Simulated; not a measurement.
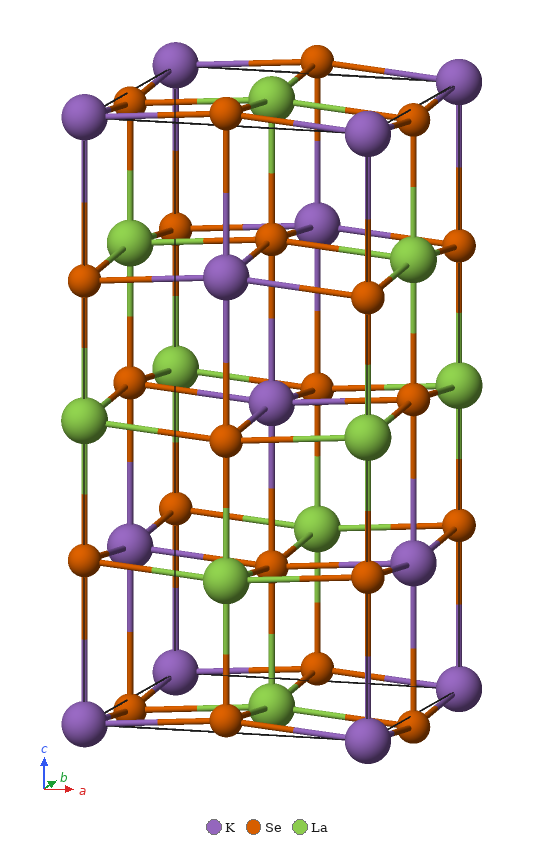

A ball-and-stick rendering, viewed slightly off an axis. The lines enclose the conventional unit cell; boundary atoms appear with their images.

KLaSe₂, space group I4_1/amd (No. 141), a = 6.237 Å, b = 6.237 Å, c = 12.941 Å, α = 90.00°, β = 90.00°, γ = 90.00°. The initial geometry was a structure type filled with these elements by a generator (whether the compound takes this form wasn't checked). Earlier steps of the study may have refined or changed the cell and positions. It went into a calculation with the program.

This one geometry was computed with an electronic-structure code (DFT, plane waves, PAW) at five levels of theory: PBE with spin-orbit coupling, HSE06, PBE0, PBE and r2SCAN. It was relaxed beforehand with r2SCAN.

### How does the band gap change with the level of theory?

PBE with spin-orbit coupling: a gap of 1.89 eV, direct; PBE: a gap of 2.00 eV, direct; r2SCAN: a gap of 2.35 eV, direct; HSE06: a gap of 2.71 eV, direct; PBE0: a gap of 3.39 eV, direct.

### Collect the results in a table.

| level | cutoff (eV) | k-mesh of the run's cell | gap (eV) | pressure (GPa) |
| --- | --- | --- | --- | --- |
| PBE with spin-orbit coupling | 420 | 6×6×6 | 1.89 | 0.4 |
| HSE06 | 420 | 4×4×4 | 2.71 | -0.1 |
| PBE0 | 420 | 4×4×4 | 3.39 | -0.1 |
| PBE | 420 | 6×6×6 | 2.00 | 0.4 |
| r2SCAN | 500 | 6×6×6 | 2.35 | 0.0 |

Gaps are taken on the k-mesh, the band path or extra points of each run.

Timing: 5 timed runs behind this (inputs of 8 atoms) took 18 s to 4.4 min of wall time each (median 28 s), on 2 threads of AMD EPYC 7R13 (Zen 3), plus one NVIDIA H100 GPU for 3 of the runs. Among them: PBE band structure, 20 s on 2 threads; PBE0 single point, 4.4 min on one NVIDIA H100 GPU, with 2 threads. This isn't a like-for-like benchmark. The hosts were shared, so the times are rough. The program was a development build.
